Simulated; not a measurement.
# ZrN/WS₂/TaN, plane by plane

A film of WS₂ between ZrN and TaN, with empty space beyond the electrodes. The atoms were relaxed with PBE with D3(BJ) dispersion.

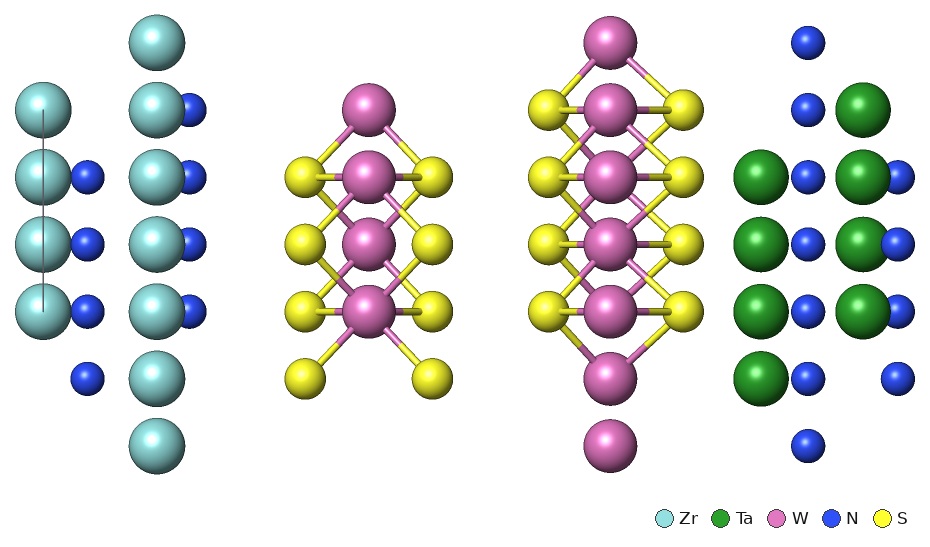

Left to right the picture shows four planes of ZrN, six planes that each hold W or S, and four planes of TaN. From its first to its last plane the WS₂ film measures 9.15 Å. Next to it the electrodes' nearest planes stand 2.80 Å away on the left and 1.88 Å on the right. To share one net in the plane, the materials are stretched (+) or compressed (−) along the interface: WS₂ by +2.6 % and TaN by +4.1 %.

| plane | atoms | distance to the next (Å) |
| --- | --- | --- |
| 1 | 1 Zr | 1.07 |
| 2 | 1 N | 1.68 |
| 3 | 1 Zr | 0.79 |
| 4 | 1 N | 2.80 |
| 5 | 1 S | 1.54 |
| 6 | 1 W | 1.54 |
| 7 | 1 S | 2.81 |
| 8 | 1 S | 1.49 |
| 9 | 1 W | 1.76 |
| 10 | 1 S | 1.88 |
| 11 | 1 Ta | 1.14 |
| 12 | 1 N | 1.33 |
| 13 | 1 Ta | 0.84 |
| 14 | 1 N |  |

Measured cost: 68 s on 4 threads of Arm Neoverse V2, shared host (relaxation of atoms, PBE+D3(BJ), ZrTaWS2N2, 14 atoms, k-mesh 8×8×1, cutoff 420 eV).
